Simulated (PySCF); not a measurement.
# SbBr (triplet): what the fields show

```xyz
2

Sb    0.0000    0.0000   -0.9870
Br    0.0000    0.0000    1.5120
```

Core potentials replace the inner electrons of Sb.

These are results of PySCF, PBE0/def2-TZVPPD, non-relativistic Hamiltonian with scalar-relativistic core potentials where named, at a bond length of 2.499 Å, not measurements.

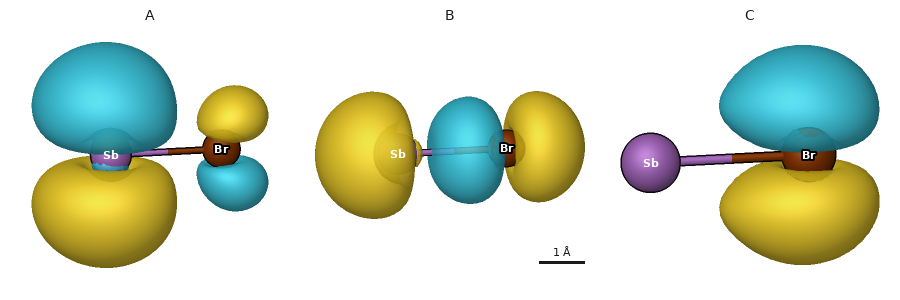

Figure 1. Three frontier β-spin orbitals, each drawn at the value that holds 80 % of its norm (yellow and cyan are the two phases), in no order; of a degenerate pair one member is drawn.

**Name the orbitals and rank them from lowest to highest energy.**

Orbital B: σ, occupied in this spin, −9.27 eV; shared between the atoms (Sb 45 %, Br 55 %).
Orbital C: π, occupied in this spin, −8.66 eV; mainly on Br (95 %).
Orbital A: π, empty in this spin, −3.03 eV; mainly on Sb (90 %).

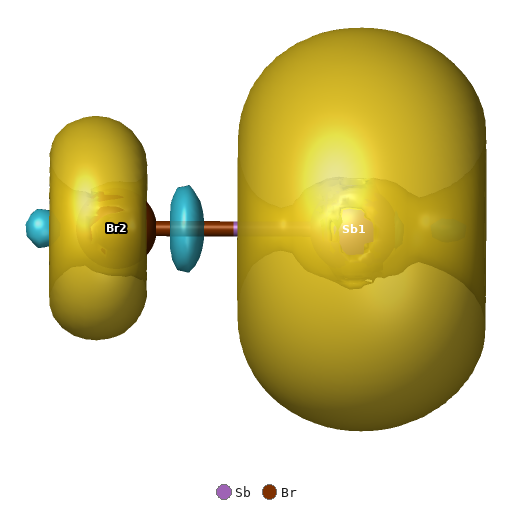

Figure 2. Isosurfaces of the spin density (α minus β) at +0.015 (yellow) and −0.015 e/Å³ (cyan), seen from one side.

**Where is the unpaired spin?**

The unpaired spin (2 electrons) lies mostly on Sb1 (about 1.8) and Br2 (about 0.2), in electrons by Hirshfeld's partition.

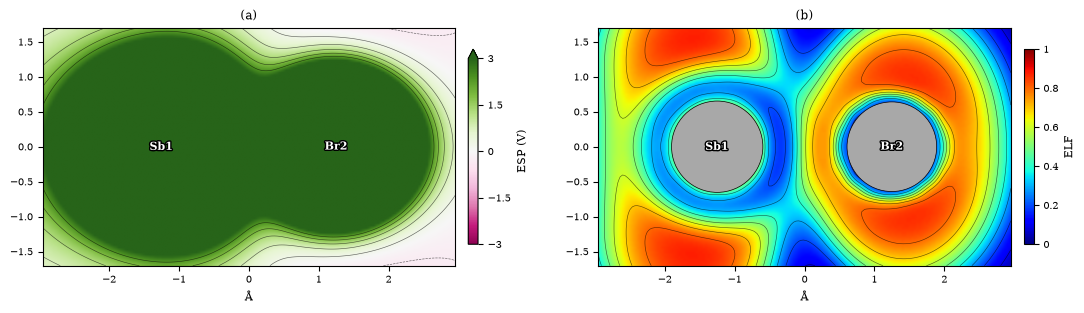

Figure 3. (a) electrostatic potential; (b) ELF on a plane that holds the molecular axis. Grey discs cover the atomic cores in the ELF map.

**What do the fields say about this system?**

The plane passes through Sb and Br nuclei. Sb–Br (2.50 Å): the ELF peaks at about 0.75 in the valence shell of Br, 1.0 Å from its nucleus, and drops to about 0.20 between the two atoms. The ELF also peaks beside Br2, away from the bonds: non-bonding electrons, paired or unpaired. Outside the dense part of the molecule the potential is most negative (−0.3 V) near Br2.
